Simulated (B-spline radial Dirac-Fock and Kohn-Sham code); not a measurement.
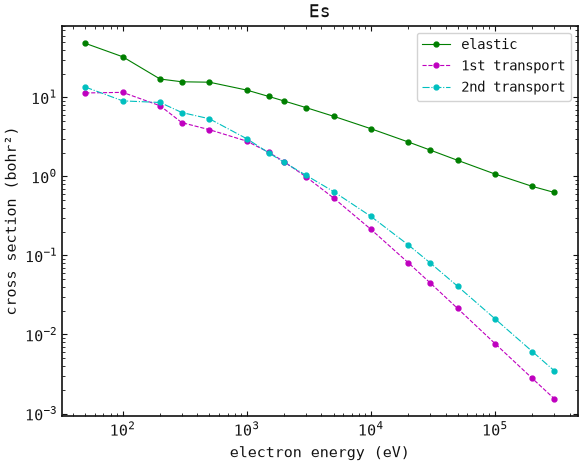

Integrated elastic and transport cross sections for electrons against energy. It refers to atomic Es. The calculation used Dirac partial waves in the static Dirac–Fock field with Furness–McCarthy exchange, no polarisation or absorption (a radial B-spline solver).

### What are the elastic and first transport cross sections at 100 eV?

32.6 and 11.5 bohr².

### Why does the transport cross section fall faster?

It weights each event by 1 − cos θ, and fast electrons are deflected by small angles: at 300 keV it is 410 times smaller than the elastic one.
